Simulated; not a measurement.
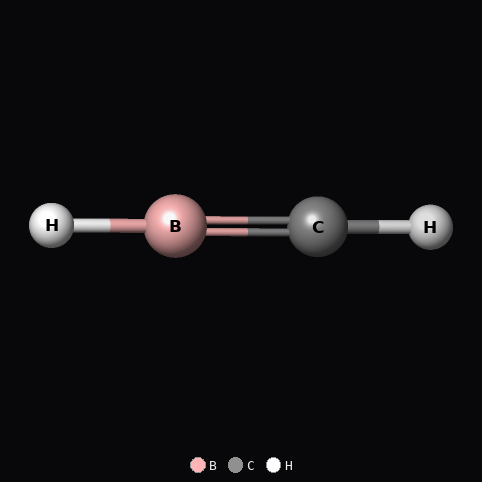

State: neutral, doublet. Computed geometry: PBE0-D4/def2-TZVP optimisation. No frequency run is at hand to confirm it as a minimum. Method: UHF-CCSD(T), frozen core/def2-TZVPP.

Computed properties:

The species is CH₂B (`B=[CH]`).
- ⟨S²⟩ of the determinant: 0.775
- T1 diagnostic: 0.020

The CCSD(T)/def2-TZVPP run behind this (4 atoms in its input) needed 2.8 s of wall time on 2 threads of Arm Neoverse V1. The host was shared, so the time is rough. The program was a development build.
